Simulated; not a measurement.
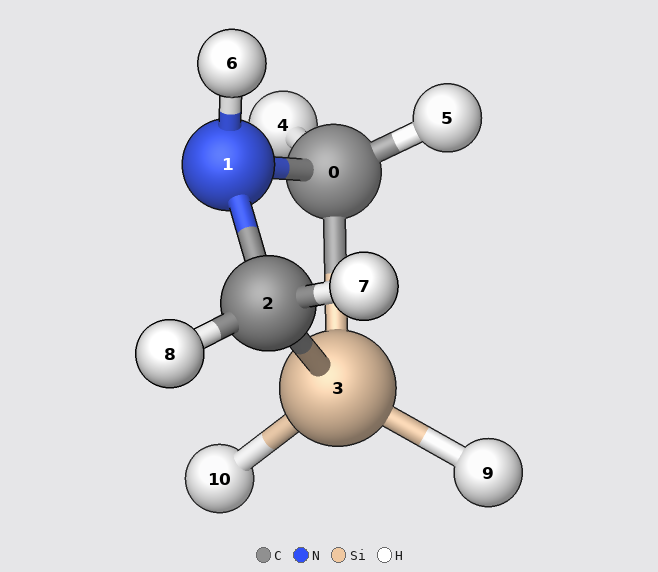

The picture shows the input geometry. Atoms are numbered from 0, in the order of the input.

Input file:

```yaml
crystal:
  periodic: [false, false, false]
  atoms:
    - {symbol: C, position_ang: [-0.373901, 1.096156, -0.261318]}
    - {symbol: N, position_ang: [-0.498306, 0.315307, 0.983691]}
    - {symbol: C, position_ang: [0.380275, -0.848142, 0.760714]}
    - {symbol: Si, position_ang: [0.079859, -0.545385, -1.080323]}
    - {symbol: H, position_ang: [-1.289014, 1.623010, -0.537322]}
    - {symbol: H, position_ang: [0.463598, 1.809587, -0.269306]}
    - {symbol: H, position_ang: [-0.310080, 0.834460, 1.832421]}
    - {symbol: H, position_ang: [1.431334, -0.685287, 1.042139]}
    - {symbol: H, position_ang: [0.023512, -1.760755, 1.241382]}
    - {symbol: H, position_ang: [1.223742, -0.601768, -2.031834]}
    - {symbol: H, position_ang: [-1.065617, -1.294182, -1.659544]}
basis:
  gaussian: {orbitals: def2-SVP}
hamiltonian: {xc: {name: r2SCAN}}
md: {timestep: 0.5 fs, n_steps: 30, ensemble: nvt_nose_hoover, temperature: 1500, initial_velocities: maxwell_boltzmann, seed: 195}
```

Command:

```sh
dft run in.yaml --threads 2 --pin off --events-out ev --progress --plain --max-ram 4352MiB
```

Result (its end):

```
mean field -11545.16609334 eV, -424.2770283354 hartree, gradient 8.1e-6 eV, S^2 0.000000; 1 other end points of the search recorded, 0 dependent functions left out
the calculation of the forces begins
reference -11545.16610359 eV, -424.2770287122 hartree; 20, 20 occupied and 75, 75 virtual orbitals, 1090 factors
md step    30: t =    15.00 fs  T =   542.1 K  F+E_penalty+E_count = -11545.16609334 eV  E_kin = 0.630680 eV  conserved = -11544.54239881 eV  (48 SCF iters)
Total energy: -11545.16610359 eV, -424.2770287122 hartree
Atom 0 at    -0.332619     1.240904    -0.271906 Å, force    -0.738148    -0.708569     0.554589 eV/Å
Atom 1 at    -0.540556     0.309722     0.913670 Å, force     1.185384    -1.231752     1.563213 eV/Å
Atom 2 at     0.430025    -0.920780     0.733144 Å, force     2.152109     2.003382     1.110126 eV/Å
Atom 3 at     0.063750    -0.570176    -1.040471 Å, force     0.108105     1.162929    -0.249783 eV/Å
Atom 4 at    -1.408873     1.611061    -0.600322 Å, force     2.194343    -0.124336     0.547973 eV/Å
Atom 5 at     0.479087     2.117191    -0.131242 Å, force    -1.590686    -1.779064    -0.476415 eV/Å
Atom 6 at    -0.622178     0.619102     1.929983 Å, force     0.155143     0.100287    -1.719600 eV/Å
Atom 7 at     1.655398    -0.679099     0.945524 Å, force    -2.837027    -0.228734    -0.363959 eV/Å
Atom 8 at     0.268995    -1.852592     1.341418 Å, force    -0.593206     0.791560    -0.495804 eV/Å
Atom 9 at     1.195191    -0.729580    -1.980811 Å, force     0.171745    -0.035909    -0.365809 eV/Å
Atom 10 at    -1.138905    -1.251943    -1.569314 Å, force    -0.207761     0.050206    -0.104531 eV/Å
Dipole moment:     0.060985     0.030993     0.156643 e Å
```

The calculation finished and met its thresholds.

Cost: the run behind this (11 atoms in its input) needed 88 s of wall time on 2 threads of Arm Neoverse V1. The host was shared with other jobs. The program was a development build.
